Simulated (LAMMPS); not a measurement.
# How 81SiO₂–19TiO₂ (mol %) glass is made in a simulation

96 atoms are held at 5000 K as a melt and then, over the shaded 94 ps, cooled to 300 K at 50 K/ps at fixed volume, with the pair potential of Pedone and co-workers (2006) in LAMMPS; the cell has 2.42 g/cm³. Dots are single snapshots, and so few atoms make the temperature jump about.

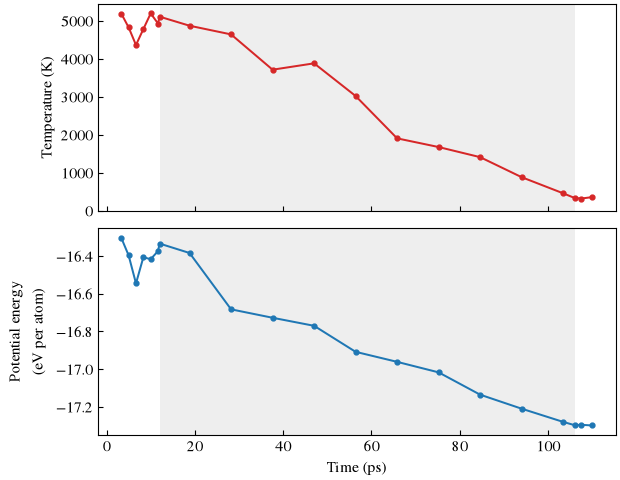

From the melt to the end the potential energy falls by 0.89 eV per atom. Atoms that swing about fixed places lose 3/2 k_B of it for each kelvin, 0.59 eV from the mean 4863 K of the melt to 336 K; the other 0.30 eV goes with the change of structure, and with the wider swings of a melt. 50 K/ps is 5 × 10¹³ K/s, far faster than bulk samples can be quenched.

Run time: 30 s on 1 thread of Intel Xeon Platinum 8488C (Sapphire Rapids), shared host (LAMMPS, preparing the cell, Ti3Si13O32, 96 atoms).
